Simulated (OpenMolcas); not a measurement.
# C3H2F+ (SMILES Fc1c[cH+]1) at SSB-D (no dispersion term)/ANO-RCC-VTZP (DKH2, population LoProp)

What is the vertical ionisation energy of C3H2F+ at SSB-D (no dispersion term)/ANO-RCC-VTZP (DKH2, population LoProp)? 

The calculation is run with OpenMolcas 26.06.

4 further runs of the same task are left out: 4 set aside as unsound or not needed.

### Step 1. The molecule

C3H2F+: 6 atoms, total charge +1, spin state singlet. SMILES: `Fc1c[cH+]1`. Geometry: relaxed at GFN2-xTB.

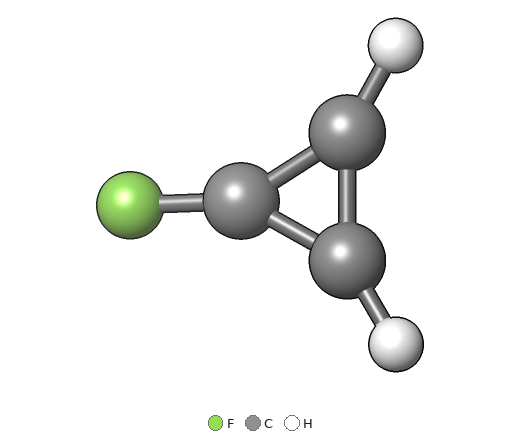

Viewed from a chosen angle; fluorine green, carbon grey, hydrogen white.

### Step 2. Energy and one-electron properties at SSB-D (no dispersion term)/ANO-RCC-VTZP (DKH2, population LoProp)

geom.xyz

```xyz
6

F     -0.466690    -1.833010     0.722760
C     -0.178030    -0.700530     0.276220
C      0.660170     0.122710    -0.455960
C     -0.464080     0.648280     0.152430
H      1.540110     0.265140    -1.059800
H     -1.091470     1.497420     0.364360
```

run.input

```
&GATEWAY
 Coord=geom.xyz
 Basis=ANO-RCC-VTZP
 Group=NoSym

&SEWARD

&SCF
 Charge=1
 KSDFT=SSBD
 PrOrbitals=1 2

&LOPROP
```

The run is started by

```console
$ export MOLCAS_MEM=1860
$ pymolcas run.input > run.log
```

The log of the run:

```text
--- Start Module: gateway ---
[...]
--- Stop Module: gateway /rc=_RC_ALL_IS_WELL_ ---
[...]
      Basis functions          148
[...]
--- Start Module: scf ---
[...]
 ###    WARNING:  Find_Functional: Dispersion corrections are                ###
 ###    not implemented!                                                     ###
 ###############################################################################
[...]
       Convergence after  17 Iterations
[...]
::    Total KS-DFT energy                            -216.7867084673
[...]
--- Stop Module: scf /rc=_RC_ALL_IS_WELL_ ---
[...]
--- Start Module: loprop ---
[...]
 ###    WARNING:  Find_Functional: Dispersion corrections are                ###
 ###    not implemented!                                                     ###
 ###############################################################################
[...]
       Convergence after   8 Iterations
[...]
::    Total KS-DFT energy                            -216.7870172344
[...]
       Convergence after   8 Iterations
[...]
::    Total KS-DFT energy                            -216.7878873411
[...]
       Convergence after   9 Iterations
[...]
::    Total KS-DFT energy                            -216.7855603157
[...]
       Convergence after   8 Iterations
[...]
::    Total KS-DFT energy                            -216.7862598322
[...]
       Convergence after   8 Iterations
[...]
::    Total KS-DFT energy                            -216.7871778262
[...]
      Total spin, S                                     0.0000000000
[...]
      Total electronic charge=   28.000000
      Total            charge=    1.000000
[...]
      Dipole Moment (debye):
      Origin of the operator (angstrom)=   -0.1438   -0.5648    0.2228
                   X=  8.5382E-01               Y=  3.3076E+00               Z= -1.3544E+00           Total=  3.6747E+00
      Center of Charge (angstrom)
[...]
--- Stop Module: loprop /rc=_RC_ALL_IS_WELL_ ---
[...]
```

It took 3.3 min on 1 thread of Arm Neoverse V2, shared host; peak memory 0.94 GiB.

Atomic charges (e):

```
atom  Mulliken  program's own
  F1    +0.091         -0.052
  C2    +0.199         +0.466
  C3    +0.108         +0.067
  C4    +0.108         +0.067
  H5    +0.248         +0.226
  H6    +0.248         +0.226
```

### Step 3. Doublet [C3H2F]2+

geom.xyz is that of step 2.

run.inp

```
>>> EXPORT MOLCAS_PRINT=2

&GATEWAY
 Coord
 geom.xyz
 Basis
 ANO-RCC-VTZP
 Group
 NoSym

&SEWARD

&SCF
 UHF
 Charge
 2
 Spin
 2
 KSDFT
 SSBD
 PrOrbitals
 1 2

&LOPROP
```

The run is started by

```console
$ export MOLCAS_MEM=1860
$ pymolcas run.inp > run.log
```

The log of the run:

```text
--- Start Module: gateway ---
[...]
--- Stop Module: gateway /rc=_RC_ALL_IS_WELL_ ---
[...]
      Basis functions          148
[...]
--- Start Module: scf ---
[...]
 ###    WARNING:  Find_Functional: Dispersion corrections are                ###
 ###    not implemented!                                                     ###
 ###############################################################################
[...]
       Convergence after  21 Iterations
[...]
::    Total KS-DFT energy                            -216.0645363876
[...]
--- Stop Module: scf /rc=_RC_ALL_IS_WELL_ ---
[...]
--- Start Module: loprop ---
[...]
 ###    WARNING:  Find_Functional: Dispersion corrections are                ###
 ###    not implemented!                                                     ###
 ###############################################################################
[...]
       Convergence after   9 Iterations
[...]
::    Total KS-DFT energy                            -216.0649620645
[...]
       Convergence after  10 Iterations
[...]
::    Total KS-DFT energy                            -216.0651878208
[...]
      Total spin, S                                     0.5007644737
[...]
      Total electronic charge=   27.000000
      Total            charge=    2.000000
[...]
      Dipole Moment (debye):
      Origin of the operator (angstrom)=   -0.1438   -0.5648    0.2228
                   X=  1.2423E+00               Y=  4.8347E+00               Z= -1.9499E+00           Total=  5.3591E+00
      Center of Charge (angstrom)
[...]
--- Stop Module: loprop /rc=_RC_ALL_IS_WELL_ ---
[...]
```

It took 4.8 min on 1 thread of Arm Neoverse V2, shared host; peak memory 0.97 GiB.

Atomic charges (e):

```
atom  Mulliken  program's own
  F1    +0.350         +0.218
  C2    +0.325         +0.592
  C3    +0.326         +0.259
  C4    +0.326         +0.259
  H5    +0.337         +0.336
  H6    +0.337         +0.336
```

### Step 4. What came out

At SSB-D (no dispersion term)/ANO-RCC-VTZP (DKH2, population LoProp):

```
                                             quantity          value
                         singlet C3H2F+: total energy  -216.78671 Eh
                          singlet C3H2F+: HOMO energy      -15.53 eV
                          singlet C3H2F+: LUMO energy       -9.43 eV
                        singlet C3H2F+: HOMO–LUMO gap        6.10 eV
           singlet C3H2F+: mean static polarisability     25.4 bohr³
                      doublet [C3H2F]2+: total energy  -216.06454 Eh
doublet [C3H2F]2+: HOMO energy (highest over α and β)      -24.92 eV
 doublet [C3H2F]2+: LUMO energy (lowest over α and β)      -23.79 eV
                              doublet [C3H2F]2+: ⟨S²⟩          0.752
        doublet [C3H2F]2+: mean static polarisability     24.8 bohr³
 vertical ionisation energy (to the doublet dication)      19.651 eV
```

**Reading.** The vertical ionisation energy comes to 19.65 eV (453 kcal/mol). The negative HOMO energy of the first species, 15.53 eV, lies 4.12 eV below that difference. Mulliken charges (singlet C3H2F+) run from +0.09 on F1 to +0.25 on H5.
